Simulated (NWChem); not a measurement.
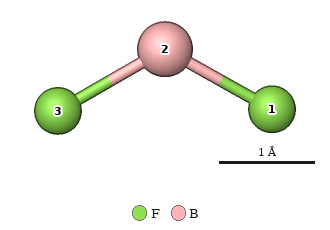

**Figure 1.** The input geometry (ball-and-stick view, seen on its broad side; atoms are numbered from 1 in the order of the input). Bond lengths as drawn: B–F 1.31 Å.

# Property calculation of BF2 (part 1 of 4)

System: BF2, multiplicity 2.
Method: KT2 (NWChem form)/4-31G, UKS (NWChem 7.3.0).

The geometry comes from this level: PBE0-D4/def2-TZVP.

The input:
```
start m1
memory stack 880 mb heap 220 mb global 1100 mb
geometry units angstroms noautosym nocenter noautoz
  F        0.513100      -1.044300       0.160000
  B        0.279000       0.240500       0.181300
  F       -0.802900       0.738900      -0.354600
end
basis spherical
  * library 4-31G
end
dft
  xc kt2
  mult 2
  grid medium
  convergence lshift 0.3
  maxiter 200
  mulliken
end
property
  octupole
  quadrupole
  electrondensity
  dipole
  efield
  moldenfile
  molden_norm janpa
end
task dft property
```

Machine: 1 thread of Intel Xeon (Granite Rapids), 160 GiB of memory available, shared host.

Run as:
```bash
nwchem m1.nw > m1.out
```

What the program printed:
```
Northwest Computational Chemistry Package (NWChem) 7.3.0
             --------------------------------------------------------

           Job information
           ---------------

    nwchem branch   = 7.3.0
    use scalapack   = T
    input           = m1.nw
    prefix          = m1.
    data base       = ./m1.db
    status          = startup
    nproc           =        1

           Memory information
           ------------------

    heap     =     28835834 doubles =      220.0 Mbytes
    stack    =    115343359 doubles =      880.0 Mbytes
    global   =    144179200 doubles =     1100.0 Mbytes (distinct from heap & stack)
    total    =    288358393 doubles =     2200.0 Mbytes
    verify   = yes
    hardfail = no

           Directory information
           ---------------------

  0 permanent = .
  0 scratch   = .

                                NWChem Input Module
                                -------------------

 Scaling coordinates for geometry "geometry" by  1.889725989
 (inverse scale =  0.529177249)

                             Geometry "geometry" -> ""
                             -------------------------

 Output coordinates in angstroms (scale by  1.889725989 to convert to a.u.)

  No.       Tag          Charge          X              Y              Z
 ---- ---------------- ---------- -------------- -------------- --------------
    1 F                    9.0000     0.51310000    -1.04430000     0.16000000
    2 B                    5.0000     0.27900000     0.24050000     0.18130000
    3 F                    9.0000    -0.80290000     0.73890000    -0.35460000

      Atomic Mass
      -----------

      F                 18.998400
      B                 11.009310

 Effective nuclear repulsion energy (a.u.)      55.3022883035

            Nuclear Dipole moment (a.u.)
            ----------------------------
        X                 Y               Z
 ---------------- ---------------- ----------------
    -2.2926155693    -2.9217053509    -1.5966294878

            XYZ format geometry
            -------------------
     3
 geometry
 F                     0.51310000    -1.04430000     0.16000000
 B                     0.27900000     0.24050000     0.18130000
 F                    -0.80290000     0.73890000    -0.35460000

 ==============================================================================
                                internuclear distances
 ------------------------------------------------------------------------------
       center one      |      center two      | atomic units |  angstroms
 ------------------------------------------------------------------------------
    2 B                |   1 F                |     2.46822  |     1.30613
    3 F                |   2 B                |     2.46832  |     1.30618
 ------------------------------------------------------------------------------
                         number of included internuclear distances:          2
 ==============================================================================

 ==============================================================================
                                 internuclear angles
 ------------------------------------------------------------------------------
        center 1       |       center 2       |       center 3       |  degrees
 ------------------------------------------------------------------------------
    1 F                |   2 B                |   3 F                |   121.14
 ------------------------------------------------------------------------------
                            number of included internuclear angles:          1
 ==============================================================================

 Summary of "ao basis" -> "" (spherical)
 ------------------------------------------------------------------------------
       Tag                 Description            Shells   Functions and Types
 ---------------- ------------------------------  ------  ---------------------
 *                           4-31G                    on all atoms

                              NWChem Property Module
                              ----------------------

  itol2e modified to match energy
  convergence criterion.

                                 NWChem DFT Module
                                 -----------------

                      Basis "ao basis" -> "ao basis" (spherical)
                      -----
  [basis functions not shown]

 Summary of "ao basis" -> "ao basis" (spherical)
 ------------------------------------------------------------------------------
       Tag                 Description            Shells   Functions and Types
 ---------------- ------------------------------  ------  ---------------------
 F                           4-31G                   5        9   3s2p
 B                           4-31G                   5        9   3s2p

 Summary of "ao basis" -> "ao basis" (spherical)
 ------------------------------------------------------------------------------
       Tag                 Description            Shells   Functions and Types
 ---------------- ------------------------------  ------  ---------------------
 F                           4-31G                   5        9   3s2p
 B                           4-31G                   5        9   3s2p

  Caching 1-el integrals
  itol2e modified to match energy
  convergence criterion.

            General Information
            -------------------
          SCF calculation type: DFT
          Wavefunction type:  spin polarized.
          No. of atoms     :     3
          No. of electrons :    23
           Alpha electrons :    12
            Beta electrons :    11
          Charge           :     0
          Spin multiplicity:     2
          Use of symmetry is: off; symmetry adaption is: off
          Maximum number of iterations: 200
          AO basis - number of functions:    27
                     number of shells:    15
          Convergence on energy requested:  1.00D-07
          Convergence on density requested:  1.00D-05
          Convergence on gradient requested:  5.00D-04

              XC Information
              --------------
                          KT2 Method XC Functional
                        Slater Exchange Functional  1.072 local
                           KT1 gradient correction  1.000 non-local
            Perdew 1991 LDA Correlation Functional  0.577 local

             Grid Information
             ----------------
          Grid used for XC integration:  fine
          Radial quadrature: Mura-Knowles
          Angular quadrature: Lebedev.
          Tag              B.-S. Rad. Rad. Pts. Rad. Cut. Ang. Pts.
          ---              ---------- --------- --------- ---------
          F                   0.50       70           6.0       590
          B                   0.85       70           5.0       590
          Grid pruning is: on
          Number of quadrature shells:   210
          Spatial weights used:  Erf1

          Convergence Information
          -----------------------
          Convergence aids based upon iterative change in
          total energy or number of iterations.
          Levelshifting, if invoked, occurs when the
          HOMO/LUMO gap drops below (HL_TOL):  1.00D-02
          DIIS, if invoked, will attempt to extrapolate
          using up to (NFOCK): 10 stored Fock matrices.

                    Damping( 0%)  Levelshifting(0.3)       DIIS
                  --------------- ------------------- ---------------
          dE  on:    start            ASAP                start
          dE off:    2 iters        200 iters           200 iters

      Screening Tolerance Information
      -------------------------------
          Density screening/tol_rho:  1.00D-11
          AO Gaussian exp screening on grid/accAOfunc:  16
          CD Gaussian exp screening on grid/accCDfunc:  20
          XC Gaussian exp screening on grid/accXCfunc:  20
          Schwarz screening/accCoul:  1.00D-08

      Superposition of Atomic Density Guess
      -------------------------------------

 Sum of atomic energies:        -223.04809112

      Non-variational initial energy
      ------------------------------

 Total energy =    -223.600381
 1-e energy   =    -420.403764
 2-e energy   =     141.501095
 HOMO         =      -0.122437
 LUMO         =       0.129033

   Time after variat. SCF:      0.0

     ---------------------------------------------
      Total Density - Mulliken Population Analysis
     ---------------------------------------------

    Atom       Charge   Shell Charges
 -----------   ------   -------------------------------------------------------
    1 F    9     9.52   2.00  0.89  3.34  1.06  2.24
    2 B    5     3.96   2.00  0.38  0.62  0.73  0.23
    3 F    9     9.52   2.00  0.89  3.34  1.06  2.24

     --------------------------------------------
      Spin Density - Mulliken Population Analysis
     --------------------------------------------

    Atom       Charge   Shell Charges
 -----------   ------   -------------------------------------------------------
    1 F    9     0.05   0.00  0.01  0.05 -0.01 -0.00
    2 B    5     0.89   0.00  0.06  0.14  0.58  0.11
    3 F    9     0.05   0.00  0.01  0.05 -0.01 -0.00
   Time prior to 1st pass:      0.0

 Grid_pts file          = ./m1.gridpts.0
 Record size in doubles =  12289        No. of grid_pts per rec  =   3070
 Max. records in memory =     46        Max. recs in file   = *********

           Memory utilization after 1st SCF pass:
           Heap Space remaining (MW):        0.00                  12
          Stack Space remaining (MW):      115.34           115342964

   convergence    iter        energy       DeltaE   RMS-Dens  Diis-err    time
 ---------------- ----- ----------------- --------- --------- ---------  ------
 d= 0,ls=0.0,diis     1   -227.2350423836 -2.83D+02  2.82D-02  1.14D-01     0.2
                                                     1.88D-02  9.51D-02
 d= 0,ls=0.0,diis     2   -227.1590384594  7.60D-02  1.03D-02  3.98D-01     0.3
                                                     1.02D-02  4.18D-01
 d= 0,ls=0.0,diis     3   -227.3206025094 -1.62D-01  2.05D-03  3.66D-03     0.3
                                                     1.55D-03  3.51D-03
 d= 0,ls=0.0,diis     4   -227.3221417441 -1.54D-03  4.70D-04  7.06D-05     0.4
                                                     1.84D-04  9.90D-05
 d= 0,ls=0.0,diis     5   -227.3221811693 -3.94D-05  5.68D-05  2.04D-06     0.5
                                                     4.77D-05  6.54D-07
  Resetting Diis
 d= 0,ls=0.0,diis     6   -227.3221826247 -1.46D-06  1.52D-05  1.11D-07     0.6
                                                     1.06D-05  5.07D-08
 d= 0,ls=0.0,diis     7   -227.3221826276 -2.89D-09  2.28D-05  1.71D-07     0.6
                                                     1.78D-05  1.72D-07
 d= 0,ls=0.0,diis     8   -227.3221824119  2.16D-07  1.57D-05  8.20D-07     0.7
                                                     1.21D-05  8.00D-07
 d= 0,ls=0.0,diis     9   -227.3221826865 -2.75D-07  6.30D-07  2.19D-10     0.8
                                                     1.21D-07  1.53D-11
 d= 0,ls=0.0,diis    10   -227.3221826866 -1.68D-11  1.65D-07  1.82D-10     0.9
                                                     2.72D-07  2.72D-10

         Total DFT energy =     -227.322182686554
      One electron energy =     -421.264967614878
           Coulomb energy =      166.797177290864
    Exchange-Corr. energy =      -28.156680666045
 Nuclear repulsion energy =       55.302288303504

 Numeric. integr. density =       23.000000230540

     Total iterative time =      0.9s

                    DFT Final Alpha Molecular Orbital Analysis
                    ------------------------------------------

 Vector    1  Occ=1.000000D+00  E=-2.472685D+01
              MO Center=  4.6D-03, -3.6D-01, -3.9D-02, r^2= 1.2D+00
   Bfn.  Coefficient  Atom+Function         Bfn.  Coefficient  Atom+Function
  ----- ------------  ---------------      ----- ------------  ---------------
     1      0.777024  1 F  s                 19      0.616628  3 F  s
     2      0.038542  1 F  s                 20      0.030690  3 F  s

 Vector    2  Occ=1.000000D+00  E=-2.472679D+01
              MO Center= -2.9D-01,  5.0D-02, -1.6D-01, r^2= 1.2D+00
   Bfn.  Coefficient  Atom+Function         Bfn.  Coefficient  Atom+Function
  ----- ------------  ---------------      ----- ------------  ---------------
    19      0.776988  3 F  s                  1     -0.616583  1 F  s
    20      0.038092  3 F  s                  2     -0.030123  1 F  s

 Vector    3  Occ=1.000000D+00  E=-6.901151D+00
              MO Center=  2.8D-01,  2.4D-01,  1.8D-01, r^2= 4.0D-02
   Bfn.  Coefficient  Atom+Function         Bfn.  Coefficient  Atom+Function
  ----- ------------  ---------------      ----- ------------  ---------------
    10      0.994628  2 B  s                 11      0.054269  2 B  s

 Vector    4  Occ=1.000000D+00  E=-1.195924D+00
              MO Center= -9.9D-02, -1.1D-01, -6.8D-02, r^2= 1.3D+00
   Bfn.  Coefficient  Atom+Function         Bfn.  Coefficient  Atom+Function
  ----- ------------  ---------------      ----- ------------  ---------------
     6      0.374873  1 F  s                 24      0.374474  3 F  s
     2      0.328190  1 F  s                 20      0.327833  3 F  s
     1     -0.156675  1 F  s                 19     -0.156506  3 F  s
    11      0.110550  2 B  s                 10     -0.085629  2 B  s
     4      0.083877  1 F  py                21      0.069628  3 F  px

 Vector    5  Occ=1.000000D+00  E=-1.168224D+00
              MO Center= -9.0D-02, -1.0D-01, -6.1D-02, r^2= 1.4D+00
   Bfn.  Coefficient  Atom+Function         Bfn.  Coefficient  Atom+Function
  ----- ------------  ---------------      ----- ------------  ---------------
     6      0.387515  1 F  s                 24     -0.387913  3 F  s
     2      0.341995  1 F  s                 20     -0.342339  3 F  s
     1     -0.162201  1 F  s                 19      0.162366  3 F  s
    13     -0.105199  2 B  py                 4      0.079256  1 F  py
    12      0.077672  2 B  px                21     -0.067483  3 F  px

 Vector    6  Occ=1.000000D+00  E=-5.325629D-01
              MO Center= -1.2D-01, -1.3D-01, -8.2D-02, r^2= 1.8D+00
   Bfn.  Coefficient  Atom+Function         Bfn.  Coefficient  Atom+Function
  ----- ------------  ---------------      ----- ------------  ---------------
     4      0.359910  1 F  py                21      0.295037  3 F  px
    11      0.252135  2 B  s                  8      0.214492  1 F  py
     6     -0.208474  1 F  s                 24     -0.208408  3 F  s
    22     -0.185988  3 F  py                25      0.174430  3 F  px
    15      0.144443  2 B  s                 23      0.140302  3 F  pz

 Vector    7  Occ=1.000000D+00  E=-4.881268D-01
              MO Center= -1.4D-01, -1.5D-01, -9.4D-02, r^2= 1.8D+00
   Bfn.  Coefficient  Atom+Function         Bfn.  Coefficient  Atom+Function
  ----- ------------  ---------------      ----- ------------  ---------------
     4      0.416167  1 F  py                21     -0.369310  3 F  px
     8      0.245932  1 F  py                13     -0.242269  2 B  py
    25     -0.219576  3 F  px                23     -0.196835  3 F  pz
    12      0.178833  2 B  px                 6     -0.160669  1 F  s
    24      0.160743  3 F  s                 27     -0.117965  3 F  pz

 Vector    8  Occ=1.000000D+00  E=-4.500563D-01
              MO Center= -6.8D-02, -8.2D-02, -4.7D-02, r^2= 1.6D+00
   Bfn.  Coefficient  Atom+Function         Bfn.  Coefficient  Atom+Function
  ----- ------------  ---------------      ----- ------------  ---------------
     5      0.355402  1 F  pz                23      0.355254  3 F  pz
     9      0.235376  1 F  pz                27      0.235271  3 F  pz
    14      0.199813  2 B  pz                 3     -0.195136  1 F  px
    21     -0.195054  3 F  px                18      0.134593  2 B  pz
     7     -0.129235  1 F  px                25     -0.129177  3 F  px
```

Run time: the NWChem run behind this (3 atoms in its input) took 1.5 s of wall time on one thread of Intel Xeon 6975P-C (Granite Rapids). The machine was shared, so the time is rough.
